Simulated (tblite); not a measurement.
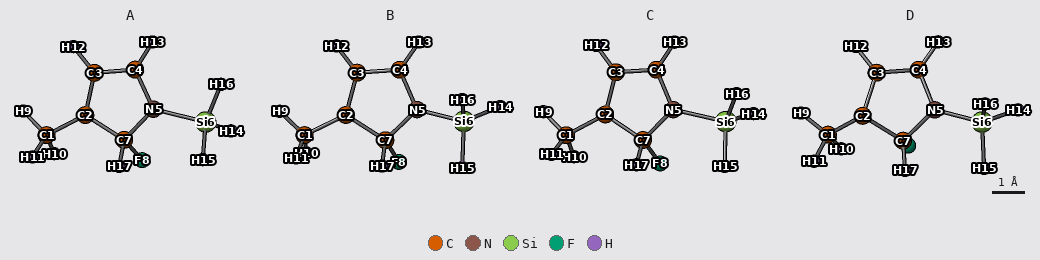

4 geometries from one relaxation of C₅H₉FNSi (multiplicity 2), in shuffled order. Style: ball-and-stick. Shown at a tilt.

All numbers below come from GFN2-xTB geometry optimisation, gas phase in tblite. 

Question: Put them in the order of the run, from the start to the converged end.

Answer: D, B, C, A. They are steps 0, 20, 86, 152, at +1.432 eV, +0.077 eV, +0.019 eV relative to the last. The largest move after the best rigid fit is that of H16, 1.19 Å. Largest moves by element: H 1.19 Å, F 0.72 Å, C 0.55 Å, Si 0.27 Å, N 0.20 Å. Near-neighbour distances that change, for instance: C2–C3 1.475 → 1.379 Å, C4–N5 1.436 → 1.377 Å, C3–C4 1.330 → 1.383 Å, C7–F8 1.371 → 1.414 Å. Among the angles between lasting bonds that change: C1–C2–C7 108.5° → 122.9°, C1–C2–C3 116.7° → 130.3°, F8–C7–H17 114.2° → 102.8°. Among other motions, torsion angles change about N5–Si6 by about 45°. Over 152 geometry steps the energy falls by 1.432 eV.

Run time: the GFN2-xTB geometry optimisation behind this (17 atoms in its input) took 0.84 s on one thread of Arm Neoverse V2, with a peak memory of 0.18 GiB. The host was shared, so the time is rough.
